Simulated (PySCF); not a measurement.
## Excited-state calculation, with input and output: C₃H₇FOSi

The run: excited-state calculation of C₃H₇FOSi, SMILES CO[C@@]1(F)C[SiH2]1. Method and program: TDDFT LC-wPBE/6-311+G(2d,p), vertical, gas phase, core orbitals frozen in the response (PySCF 2.14.0).

The geometry comes from this level: GFN2-xTB. It belongs to a series of runs on one base structure; here: LC-wPBE/6-311+G(2d,p); 12 states.

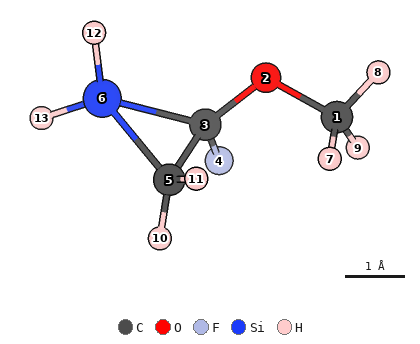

*The structure (ball-and-stick view, seen on its broad side; atoms are numbered from 1 in the order of the input).*

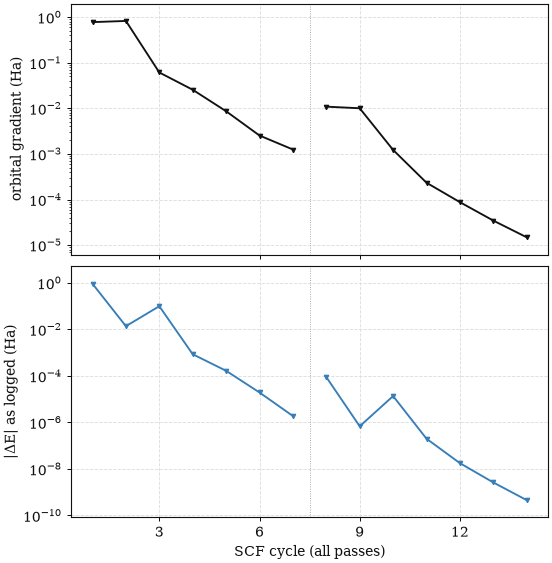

*Convergence of the self-consistent field: orbital gradient and size of the energy change against the SCF cycle. The dotted line marks the change from a coarse to the final integration grid.*

The first 7 cycles use a coarse grid, the final grid takes over at cycle 8, and the field converges after 14 cycles in all.

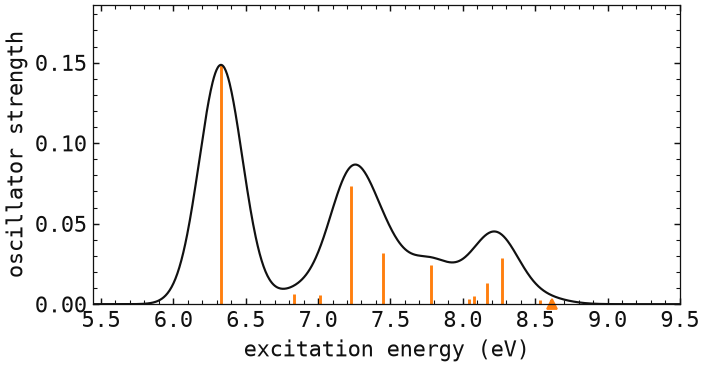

*Computed excitations as sticks (degenerate states added up, dark ones marked on the axis), with a Gaussian envelope of 0.35 eV full width at half maximum, scaled to the tallest.*

Of the 12 states the lowest lies at 6.33 eV (f = 0.149); the strongest line is at 6.33 eV, or 196 nm (f = 0.149).

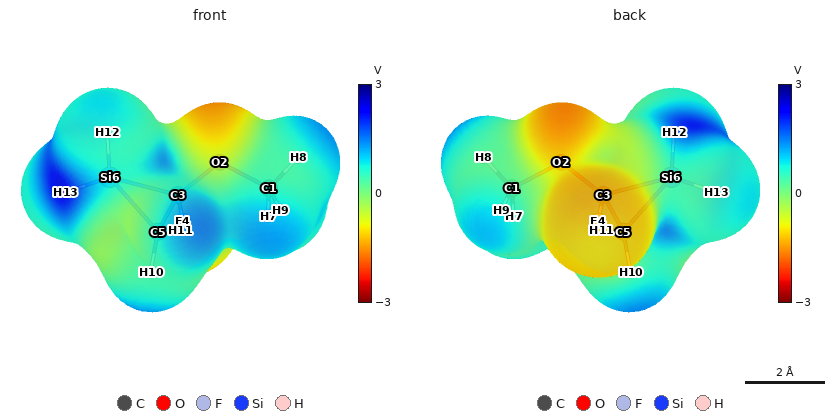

*The electrostatic potential painted on the density surface at 0.004 e/bohr³, seen at a tilt and from behind; the colour scale runs from red (negative) to blue (positive).*

Its dipole moment is 1.97 D.

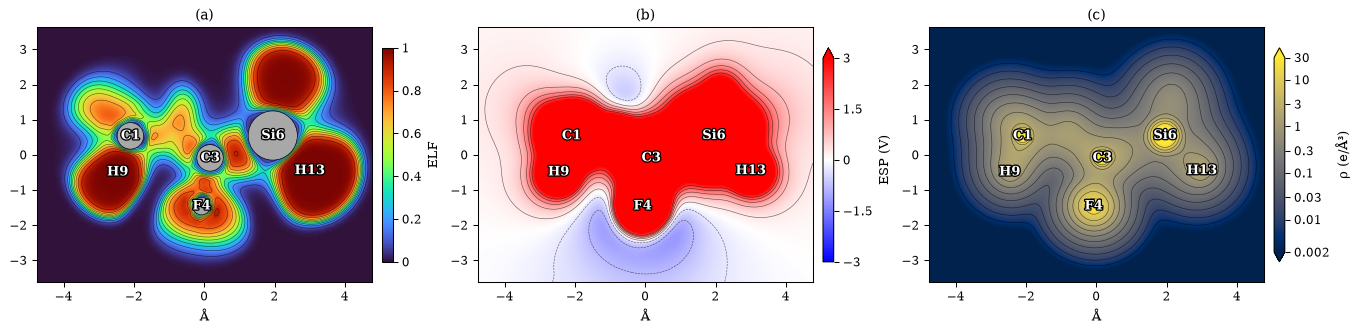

*(a) ELF; (b) electrostatic potential; (c) electron density on the plane of atoms C3, Si6 and H13. Grey discs, where drawn, cover atomic cores.*

The section cuts through C, F, Si and H sites. C–Si (1.90 Å): ρ at the midpoint is about 0.85 e/Å³; the ELF peaks at about 0.90 between the atoms, which marks localised, shared-pair bonding.

The input and output of the run follow.

**The input**
```
{"job": {"kind": "uv", "xc": "LC-wPBE", "basis": "6-311+G(2d,p)", "nstates": 12, "ntriplets": 0, "tda": false}, "charge": 0, "multiplicity": 1}
C      1.974906     0.468800     0.103267
O      0.851756     0.073987     0.883113
C     -0.364353     0.351366     0.327100
F     -0.573176     1.725490     0.241186
C     -0.824393    -0.396515    -0.929606
Si    -1.838100    -0.805331     0.615602
H      1.964471    -0.019199    -0.875988
H      2.854095     0.157791     0.662611
H      1.986281     1.553084    -0.034709
H     -1.237623     0.234188    -1.704995
H     -0.113910    -1.110426    -1.324524
H     -1.543229    -2.050237     1.293364
H     -3.141112    -0.182511     0.725851
```

The first line tells a small driver script what to run in PySCF; the rest is the geometry in Å.

Launched with:
```bash
OMP_NUM_THREADS=1 python <driver script> task.json out
```

**What the program printed**
```
coarse grid: 11400 points
cycle   1  E = -582.7309465554  dE =  9.091e-01  |g| = 7.758e-01  |ddm| = 2.950e+00
cycle   2  E = -582.7446228836  dE = -1.368e-02  |g| = 8.236e-01  |ddm| = 9.006e-01
cycle   3  E = -582.8433553581  dE = -9.873e-02  |g| = 6.107e-02  |ddm| = 4.360e-01
cycle   4  E = -582.8442062861  dE = -8.509e-04  |g| = 2.552e-02  |ddm| = 9.044e-02
cycle   5  E = -582.8443714258  dE = -1.651e-04  |g| = 8.621e-03  |ddm| = 3.846e-02
cycle   6  E = -582.8443907233  dE = -1.930e-05  |g| = 2.530e-03  |ddm| = 1.324e-02
cycle   7  E = -582.8443926033  dE = -1.880e-06  |g| = 1.249e-03  |ddm| = 4.719e-03
final grid: 105968 points
cycle   8  E = -582.8577504806  dE = -8.860e-05  |g| = 1.087e-02  |ddm| = 4.173e-02
cycle   9  E = -582.8577511617  dE = -6.811e-07  |g| = 1.002e-02  |ddm| = 1.000e-02
cycle  10  E = -582.8577646944  dE = -1.353e-05  |g| = 1.223e-03  |ddm| = 5.388e-03
cycle  11  E = -582.8577648932  dE = -1.989e-07  |g| = 2.334e-04  |ddm| = 8.448e-04
cycle  12  E = -582.8577649109  dE = -1.768e-08  |g| = 8.746e-05  |ddm| = 3.939e-04
cycle  13  E = -582.8577649135  dE = -2.617e-09  |g| = 3.449e-05  |ddm| = 1.343e-04
cycle  14  E = -582.8577649140  dE = -4.545e-10  |g| = 1.484e-05  |ddm| = 6.950e-05
converged SCF energy = -582.8577649140

Static polarisability (au): isotropic 65.835, principal 56.224 59.325 81.957

Singlet excitations
state   eV       nm        f      main configurations
  1   6.3290    195.9   0.14860   H->L 0.64, H->L+1 0.17
  2   6.8308    181.5   0.00612   H->L+13 0.15, H->L+11 0.14, H->L+10 0.13
  3   7.0135    176.8   0.00568   H->L+2 0.28, H->L+4 0.17, H->L+3 0.15
  4   7.2261    171.6   0.07317   H-1->L 0.48
  5   7.4508    166.4   0.03151   H->L+1 0.55, H->L 0.14, H->L+2 0.10
  6   7.7770    159.4   0.02449   H->L+6 0.21, H-1->L 0.13, H->L+2 0.13
  7   8.0442    154.1   0.00349   H-1->L+2 0.13, H-1->L+3 0.12, H-1->L+13 0.11
  8   8.0807    153.4   0.00500   H->L+3 0.39, H-1->L+2 0.15
  9   8.1706    151.7   0.01339   H->L+5 0.30, H->L+2 0.10
 10   8.2683    150.0   0.02838   H-1->L+2 0.14, H->L+3 0.14, H->L+4 0.11
 11   8.5362    145.2   0.00276   H-2->L 0.19, H->L+4 0.13, H-2->L+1 0.09
 12   8.6186    143.9   0.00106   H-2->L+2 0.20, H->L+4 0.08, H->L+7 0.08
```

**Summary**

- outcome: converged
- total energy: −582.857765 hartree
- HOMO: −9.59 eV
- LUMO: 1.26 eV
- dipole moment: 1.97 D
- mean polarisability: 65.84 a.u.
- lowest excitation: 6.33 eV
- hardware: 1 CPU thread, shared host
- wall time: 41 s
- peak memory: 0.87 GiB

Settings noted for this run: LC-wPBE/6-311+G(2d,p); 12 states.

Hardware: one thread of Arm Neoverse V2. The machine was shared with other jobs.
